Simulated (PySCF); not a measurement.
NMR shielding calculation of C$_{2}$H$_{12}$ClFS$_{5}$Si$_{5}$

- system: C$_{2}$H$_{12}$ClFS$_{5}$Si$_{5}$
- method: GIAO PBE0/6-31G* NMR shielding, non-relativistic, gas phase (PySCF 2.14.0)

The geometry comes from this level: GFN2-xTB. Figures and captions count atoms from 1; the log counts them from 0 in places.

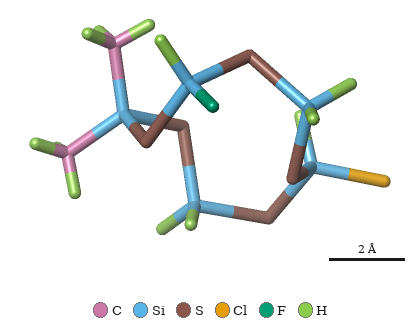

*The structure (stick view, seen at a tilt).*

Input
```
{"job": {"xc": "PBE0", "basis": "6-31G*", "kind": "nmr", "pop": false}, "charge": 0, "multiplicity": 1}
C     -3.406899    -0.063827     0.987150
Si    -1.861921     0.487374     0.037740
C     -2.132890     1.751323    -1.346453
S     -0.914674    -1.212463    -0.921579
Si    -0.564305    -2.604637     0.675811
S      0.992918    -3.939178     0.016034
Si     2.473937    -2.564357    -0.693532
Cl     4.178565    -3.556770    -1.028245
S      2.770323    -1.093809     0.860708
Si     3.467006     0.628726    -0.211675
S      1.833846     1.693399    -1.115869
Si     0.801606     2.560190     0.556528
F      1.893036     2.983130     1.649431
S     -0.548081     1.299291     1.597182
H     -4.060817    -0.651746     0.350957
H     -3.141127    -0.668456     1.849870
H     -3.968018     0.792827     1.346118
H     -2.496425     2.696214    -0.953827
H     -2.860486     1.381122    -2.061623
H     -1.207434     1.938057    -1.885662
H     -1.718663    -3.469833     0.826885
H     -0.150116    -1.905802     1.875684
H      2.018991    -1.914174    -1.904209
H      4.113677     1.438659     0.796723
H      4.258372     0.237255    -1.358812
H      0.208533     3.780100     0.067940
```

The first line tells a small driver script what to run in PySCF; the rest is the geometry in Å.

Machine: 1 CPU thread, shared host.

Launch command:
```bash
OMP_NUM_THREADS=1 python <driver script> task.json out
```

Output
```
coarse grid: 28568 points
cycle   1  E = -4080.5082003271  dE =  1.556e+00  |g| = 8.137e-01  |ddm| = 5.115e+00
cycle   2  E = -4080.4261765305  dE =  8.202e-02  |g| = 1.062e+00  |ddm| = 2.134e+00
cycle   3  E = -4080.6752738068  dE = -2.491e-01  |g| = 1.349e-01  |ddm| = 1.209e+00
cycle   4  E = -4080.6789687967  dE = -3.695e-03  |g| = 2.780e-02  |ddm| = 1.734e-01
cycle   5  E = -4080.6791615887  dE = -1.928e-04  |g| = 6.678e-03  |ddm| = 4.456e-02
cycle   6  E = -4080.6791752807  dE = -1.369e-05  |g| = 1.973e-03  |ddm| = 1.439e-02
cycle   7  E = -4080.6791765374  dE = -1.257e-06  |g| = 4.954e-04  |ddm| = 4.146e-03
final grid: 228592 points
cycle   8  E = -4080.4799464676  dE = -2.690e-05  |g| = 1.052e-02  |ddm| = 4.694e-02
cycle   9  E = -4080.4799349315  dE =  1.154e-05  |g| = 1.225e-02  |ddm| = 3.048e-02
cycle  10  E = -4080.4799802786  dE = -4.535e-05  |g| = 6.871e-04  |ddm| = 1.660e-02
cycle  11  E = -4080.4799804255  dE = -1.469e-07  |g| = 1.597e-04  |ddm| = 1.460e-03
cycle  12  E = -4080.4799804333  dE = -7.753e-09  |g| = 5.367e-05  |ddm| = 3.402e-04
cycle  13  E = -4080.4799804341  dE = -8.631e-10  |g| = 1.332e-05  |ddm| = 9.736e-05
```

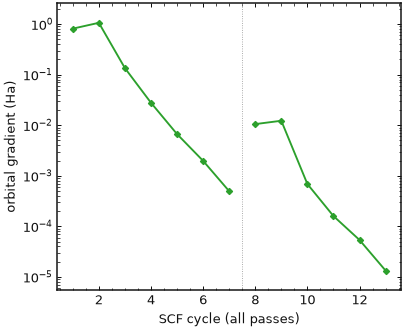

*Convergence of the self-consistent field: orbital gradient against the SCF cycle. The dotted line marks the change from a coarse to the final integration grid.*

The first 7 cycles use a coarse grid, the final grid takes over at cycle 8, and the field converges after 13 cycles in all.

```
converged SCF energy = -4080.4799804341

GIAO shielding tensors (ppm)
atom      isotropic    diamagn.    paramagn.     s11        s22        s33       span
  0 C      188.656     253.881     -65.224    175.923    187.125    202.920     26.997
  1 Si     370.778     883.012    -512.234    342.053    371.754    398.528     56.475
  2 C      190.105     255.458     -65.353    181.771    186.832    201.713     19.941
  3 S      737.829    1064.268    -326.439    653.848    707.900    851.740    197.892
  4 Si     403.247     882.852    -479.605    360.129    414.456    435.157     75.028
  5 S      726.107    1059.211    -333.105    649.654    726.555    802.111    152.457
  6 Si     369.814     878.424    -508.610    326.266    377.708    405.468     79.202
  7 Cl     908.751    1145.180    -236.429    820.461    923.421    982.370    161.909
  8 S      683.332    1062.168    -378.836    587.317    724.286    738.394    151.077
  9 Si     411.495     882.921    -471.426    337.704    433.834    462.948    125.244
 10 S      681.331    1062.854    -381.524    618.376    664.564    761.052    142.676
 11 Si     376.280     879.761    -503.481    340.254    370.160    418.427     78.173
 12 F      340.838     465.001    -124.162    284.198    356.183    382.134     97.937
 13 S      677.045    1063.609    -386.564    607.726    673.552    749.858    142.131
 14 H       32.171      30.716       1.455     27.659     29.665     39.189     11.530
 15 H       31.922      32.081      -0.159     27.322     31.727     36.716      9.395
 16 H       31.986      29.990       1.995     26.911     29.457     39.589     12.678
 17 H       32.181      31.405       0.776     27.999     29.289     39.257     11.258
 18 H       31.905      31.157       0.748     27.124     29.110     39.481     12.357
 19 H       31.719      34.166      -2.447     26.151     32.386     36.620     10.470
 20 H       26.842      30.370      -3.529     20.913     26.038     33.574     12.661
 21 H       26.268      33.549      -7.281     23.632     26.327     28.843      5.211
 22 H       25.864      33.643      -7.779     22.890     26.203     28.499      5.609
 23 H       26.626      29.917      -3.291     21.398     25.551     32.928     11.530
 24 H       26.884      30.165      -3.281     21.369     26.338     32.946     11.576
 25 H       26.123      30.585      -4.463     21.594     24.205     32.568     10.974
```

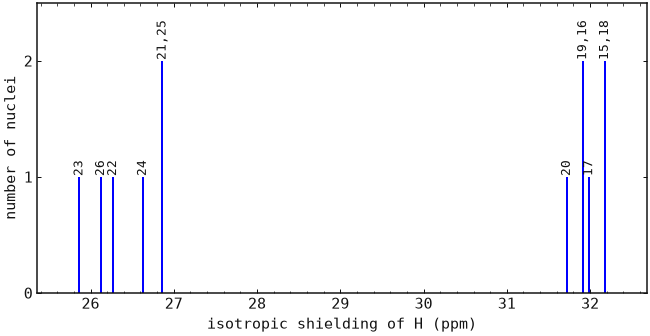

*Isotropic shieldings of the hydrogen nuclei in this fixed geometry, labelled by atom number; shielding grows to the right, so chemical shift grows to the left.*

The least shielded is H23 (25.9 ppm), the most shielded H18 (32.2 ppm).

Summary

```json
{"quantity": "outcome", "value": "converged"}
{"quantity": "total energy", "value": "−4080.479980 hartree"}
{"quantity": "HOMO", "value": "−7.43 eV"}
{"quantity": "LUMO", "value": "−0.59 eV"}
{"quantity": "dipole moment", "value": "4.03 D"}
{"quantity": "isotropic shielding, C", "value": "188.7 to 190.1 ppm"}
{"quantity": "isotropic shielding, Si", "value": "369.8 to 411.5 ppm"}
{"quantity": "isotropic shielding, S", "value": "677.0 to 737.8 ppm"}
{"quantity": "isotropic shielding, Cl", "value": "908.8 ppm"}
{"quantity": "isotropic shielding, F", "value": "340.8 ppm"}
{"quantity": "wall time", "value": "1.8 min"}
{"quantity": "peak memory", "value": "1.8 GiB"}
```

Hardware: one thread of Arm Neoverse V2. The machine was shared with other jobs.
